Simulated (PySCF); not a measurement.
## Electronic structure of C9H5NO3W (WCp(CN)(CO)3) in real space

The calculation's input:

```
{"job": {"kind": "uv", "xc": "B3LYP", "basis": "def2-SVPD", "ip": false, "nstates": 10}, "charge": 0, "multiplicity": 1}
W     -0.053648     0.029444    -0.520355
C     -1.045729     0.697183     1.467829
C      0.330128     1.050238     1.585891
C      1.088886    -0.149025     1.576345
C      0.197763    -1.248859     1.446486
C     -1.129551    -0.729980     1.384438
H     -1.885643     1.389958     1.486837
H      0.732965     2.057656     1.679205
H      2.174777    -0.213365     1.619782
H      0.483944    -2.299116     1.422031
H     -2.044493    -1.317990     1.333143
C      1.951458    -0.130600    -1.239493
N      3.069441    -0.221966    -1.554386
C      0.274133     1.700673    -1.591228
O      0.464046     2.679059    -2.152570
C     -1.778373     0.275680    -1.522011
O     -2.762429     0.423049    -2.093753
C     -0.061926    -1.537646    -1.783998
O     -0.068500    -2.460942    -2.459573
```

Run with:

```sh
OMP_NUM_THREADS=2 python probes_run.py task.json out
```

Geometry: PBE0-D3(BJ)/def2-SVP; core potentials replace the inner electrons of W.

Level of theory: B3LYP/def2-SVPD, SCF density, gas phase, scalar-relativistic core potentials on the heavy atoms (PySCF).

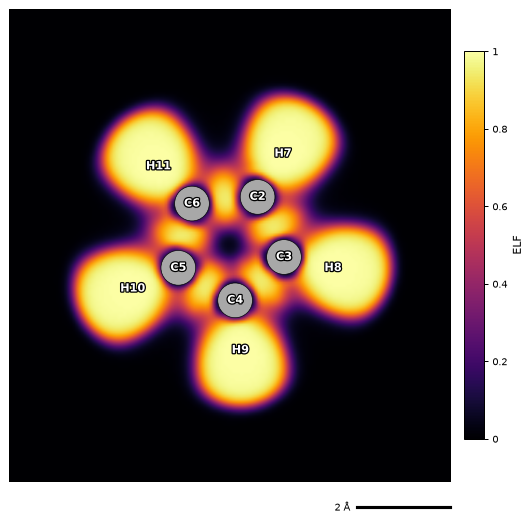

Figure 1. ELF on the plane of atoms C3, C4 and C5. Grey discs cover the atomic cores.

Describe what can be read from this map.

- The section cuts through C and H sites.
- C–C (1.42 Å): the ELF peaks at about 0.95 between the atoms (a covalent bond).
- C–H (1.09 Å): the ELF climbs to about 1 towards the hydrogen, as it does in any bond to H: an ordinary covalent bond to hydrogen.

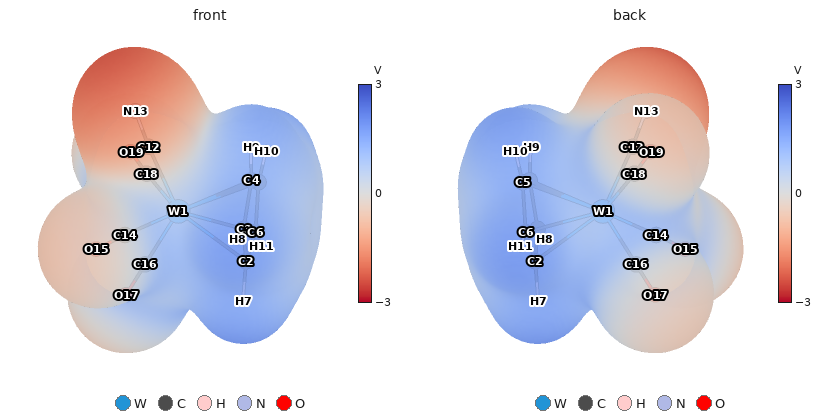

Figure 2. The molecular electrostatic potential painted on the density surface at 0.002 e/bohr³, seen from the front and from behind; the colour scale runs from red (negative) to blue (positive).

Describe the electrostatic potential map.

The most negative region (about −2.3 V) lies over N13, the most positive (about +1.8 V) over H7 and H11. N13 is a likely acceptor of a hydrogen bond.

Cost: the TDDFT B3LYP/def2-SVPD run behind this (19 atoms in its input) took 72 s on 2 threads of AMD EPYC 9R45, with a peak memory of 2.3 GiB. The host was shared with other jobs.
